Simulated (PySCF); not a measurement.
**C$_{6}$H$_{11}$FOSi: density, localisation and related maps**

```yaml
atoms:
  - { symbol: C, position_ang: [2.7941, -0.5718, -1.7079] }
  - { symbol: C, position_ang: [1.5207, -0.3865, -1.0484] }
  - { symbol: C, position_ang: [0.4832, -0.2222, -0.4681] }
  - { symbol: C, position_ang: [-0.7945, -0.0656, 0.1904] }
  - { symbol: F, position_ang: [-1.7702, 0.2163, -0.8044] }
  - { symbol: C, position_ang: [-0.7820, 1.1016, 1.1744] }
  - { symbol: C, position_ang: [-0.3841, 2.4197, 0.5186] }
  - { symbol: Si, position_ang: [-1.3634, -1.7450, 0.9688] }
  - { symbol: O, position_ang: [-1.5529, -2.8254, -0.2214] }
  - { symbol: H, position_ang: [3.5490, -0.8579, -0.9755] }
  - { symbol: H, position_ang: [2.7144, -1.3585, -2.4580] }
  - { symbol: H, position_ang: [3.1052, 0.3526, -2.1951] }
  - { symbol: H, position_ang: [-0.0844, 0.8507, 1.9758] }
  - { symbol: H, position_ang: [-1.7800, 1.1947, 1.6078] }
  - { symbol: H, position_ang: [0.6166, 2.3464, 0.0981] }
  - { symbol: H, position_ang: [-1.0779, 2.6616, -0.2833] }
  - { symbol: H, position_ang: [-0.4012, 3.2269, 1.2472] }
  - { symbol: H, position_ang: [-2.6283, -1.4811, 1.6532] }
  - { symbol: H, position_ang: [-0.3098, -2.2904, 1.8097] }
  - { symbol: H, position_ang: [-1.8595, -2.5553, -1.0849] }
```

Geometry: GFN2-xTB.

Computed with PBE0/pcSseg-1, SCF density, gas phase, non-relativistic in PySCF 2.14.0.

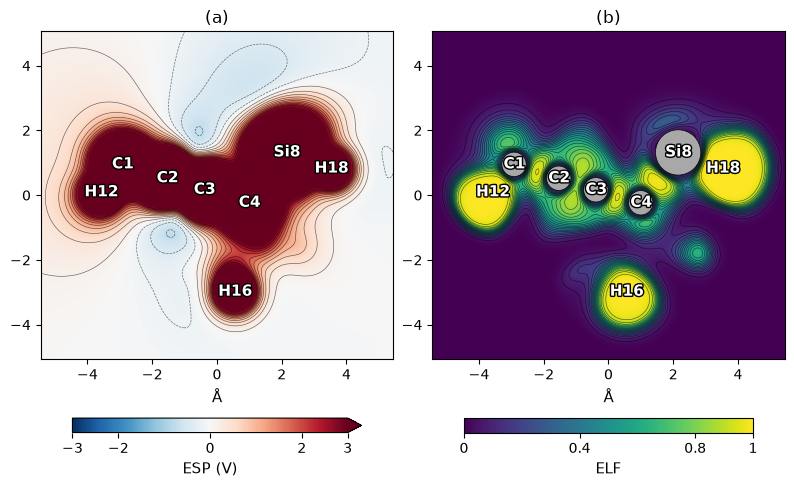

Figure 1. (a) electrostatic potential; (b) electron localisation function on the plane of atoms C4, Si8 and H18. Grey discs cover the atomic cores in the ELF map.

**What does the map show?**

The plane passes through C, Si and H nuclei. C–C (1.20 Å): the ELF peaks at about 0.85 between the atoms; a short, multiple covalent bond. C–Si (1.94 Å): the ELF peaks at about 1 between the atoms (a shared electron pair). C–H (1.09 Å): the ELF climbs to about 1 towards the hydrogen, as it does in any bond to H; an ordinary covalent bond to hydrogen. Si–H (1.46 Å): the ELF climbs to about 1 towards the hydrogen. In this plane, outside the dense part of the molecule, the potential is most negative (−0.7 V) near C2.

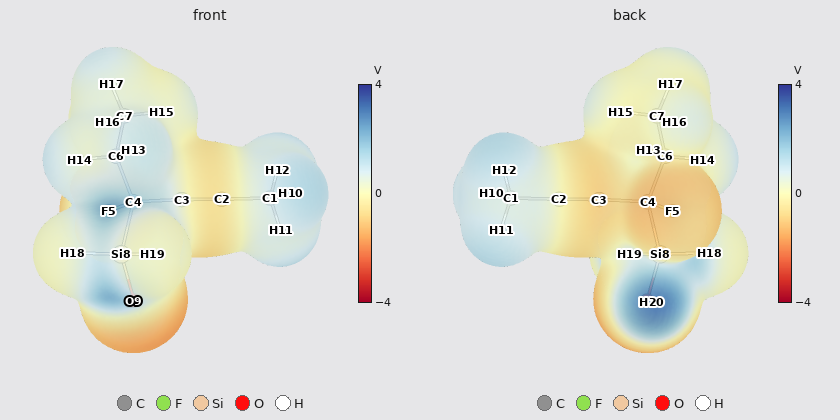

Figure 2. The molecular electrostatic potential painted on the density surface at 0.004 e/bohr³, seen from the front and from behind; the colour scale runs from red (negative) to blue (positive).

**Describe the electrostatic potential map.**

The most negative region (about −1.7 V) lies over O9, the most positive (about +2.9 V) over H20. O9 is a likely acceptor of a hydrogen bond.

**How polar is the molecule by this calculation?**

Its dipole moment is 1.79 D.

Run time: the PBE0/pcSseg-1 NMR shielding run behind this (20 atoms in its input) took 71 s of wall time on one thread of Arm Neoverse V1, with a peak memory of 1 GiB. The host was shared with other jobs.
